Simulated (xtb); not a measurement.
**C3H7FO (SMILES CC(C)(O)F) at GFN0-xTB (hydrogen mass 4 u, md dump 12 fs, md scc accuracy 2, md temperature 500 K)**

Aim: a short trajectory of C3H7FO. 

The calculation is run with xtb 6.7.1 later snapshot.

5 further runs of the same task are left out: 2 that didn't finish, 3 set aside as unsound or not needed.

## (1) The system as given

C3H7FO has 12 atoms, charge 0, and is taken as a singlet. As SMILES, `CC(C)(O)F`. The shape is built from the SMILES string. This is one conformer, not always the lowest. The run starts from this shape.

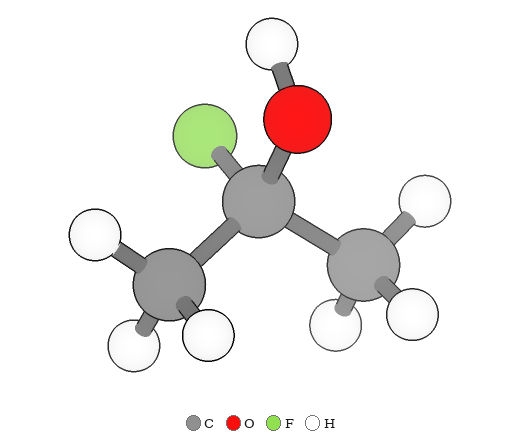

The structure, seen from a chosen angle (carbon grey, oxygen red, fluorine green, hydrogen white).

## (2) A short trajectory at GFN0-xTB (hydrogen mass 4 u, md dump 12 fs, md scc accuracy 2, md temperature 500 K)

input.inp reads:

```
$md
   temp=500
   time=0.3
   step=2
   dump=12
   hmass=4
   shake=0
   sccacc=2
$end
```

mol.xyz reads:

```xyz
12

C      1.341711   -0.075010    0.089850
C     -0.094634    0.170556   -0.323956
C     -1.096171   -0.559698    0.546837
O     -0.368164    1.555646   -0.314096
F     -0.259626   -0.214893   -1.612945
H      2.025733    0.464900   -0.574035
H      1.529116    0.281396    1.108035
H      1.593298   -1.138359    0.029557
H     -0.940389   -1.642095    0.504503
H     -1.034204   -0.228231    1.588537
H     -2.116512   -0.358641    0.202442
H     -0.580159    1.744427   -1.244729
```

run_xtb.py reads:

```python
from pathlib import Path
import subprocess as sp
from rdkit import Chem
from rdkit.Chem import AllChem

smiles = "CC(C)(O)F"
m = Chem.AddHs(Chem.MolFromSmiles(smiles))
params = AllChem.ETKDGv3()
params.randomSeed = 518
AllChem.EmbedMolecule(m, params)
AllChem.MMFFOptimizeMolecule(m)
Path("mol.xyz").write_text(Chem.MolToXYZBlock(m))

cmd = ["xtb", "mol.xyz", "--gfn0", "--md", "-I", "input.inp", "--chrg", "0"]
with open("xtb.out", "w") as log:
    sp.run(cmd, stdout=log, stderr=sp.DEVNULL)
print(open("xtb.out").read())
```

The run is started by

```bash
$ python run_xtb.py
```

Log:

```text
* xtb version 6.7.1
[...]
[WARNING] Please study the warnings concerning your input carefully
-1- prog_main_parseArguments: The use of '--gfn0' is discouraged, please use '--gfn 0' next time
########################################################################
[...]
          :  # basis functions                  34          :
[...]
          :  # electrons                        32          :
[...]
 Zeroth order Hamiltonian       ...        0 min,  0.000 sec ( 15.784%)
[...]
         ::                     SUMMARY                     ::
         :::::::::::::::::::::::::::::::::::::::::::::::::::::
         :: total energy             -17.378134723005 Eh    ::
         :: gradient norm              0.029538640710 Eh/a0 ::
         :: HOMO-LUMO gap              6.926800662585 eV    ::
         ::.................................................::
         :: H0 energy                -17.449485788886 Eh    ::
         :: repulsion energy           0.173010355676 Eh    ::
         :: electrostat energy        -0.073855862860 Eh    ::
         :: -> Gsolv                   0.000000000000 Eh    ::
         ::    -> Gsasa                0.000000000000 Eh    ::
         ::    -> Gshift               0.000000000000 Eh    ::
         :: dispersion energy         -0.002627215003 Eh    ::
         :: short-range corr.         -0.025176211932 Eh    ::
         :: add. restraining           0.000000000000 Eh    ::
         :: total charge               0.000000000000 e     ::
         :::::::::::::::::::::::::::::::::::::::::::::::::::::
[...]
        16        2.0000           -0.4123383             -11.2203 (HOMO)
        17                         -0.1577830              -4.2935 (LUMO)
[...]
     #   Z          covCN         q      C6AA      α(0)
     1   6          3.753    -0.470    34.910     8.526
     2   6          3.585     0.586    14.872     5.647
     3   6          3.753    -0.470    34.910     8.526
     4   8          1.656    -0.605    25.080     6.774
     5   9          0.788    -0.279    12.136     4.013
     6   1          0.924     0.165     1.296     1.780
     7   1          0.924     0.157     1.347     1.815
     8   1          0.924     0.141     1.456     1.887
     9   1          0.924     0.141     1.456     1.887
    10   1          0.924     0.157     1.347     1.815
    11   1          0.924     0.165     1.296     1.780
    12   1          0.804     0.315     0.679     1.294
[...]
     #   Z sym  total        # sym  WBO       # sym  WBO       # sym  WBO
 ---------------------------------------------------------------------------
     1   6      3.977 --     2      0.996     7      0.978     6      0.977
                             8      0.977
     2   6      3.830 --     1      0.996     3      0.996     4      0.963
                             5      0.887
     3   6      3.977 --     2      0.996    10      0.978    11      0.977
                             9      0.977
     4   8      2.054 --    12      0.979     2      0.963
     5   9      1.022 --     2      0.887
     6   1      0.991 --     1      0.977
     7   1      0.983 --     1      0.978
     8   1      0.982 --     1      0.977
     9   1      0.982 --     3      0.977
    10   1      0.983 --     3      0.978
[...]
          | TOTAL ENERGY              -17.378134723005 Eh   |
          | GRADIENT NORM               0.029538640710 Eh/α |
          | HOMO-LUMO GAP               6.926800662585 eV   |
           -------------------------------------------------
[...]
```

It took 0.39 s on 1 thread of Arm Neoverse V2, shared host.

The path in brief:

```csv
step,potential energy change (eV)
0,0.0000
1,0.7960
2,1.2304
3,1.0660
4,0.8799
5,0.9135
6,1.2296
7,0.6593
8,0.6714
9,1.0094
10,0.9922
11,0.8523
12,0.6423
13,0.9137
14,1.0696
15,0.7739
16,0.8451
17,0.8914
18,0.7897
19,0.8853
20,0.6234
21,1.1392
22,1.0649
23,0.4183
24,0.4611
```

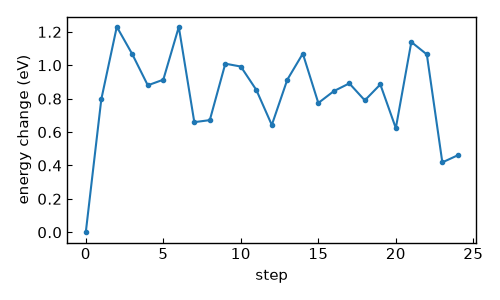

Energy along the run.

## (3) Outcome

At GFN0-xTB (hydrogen mass 4 u, md dump 12 fs, md scc accuracy 2, md temperature 500 K):

```
                          quantity         value
potential energy of the last frame  -17.36119 Eh
```
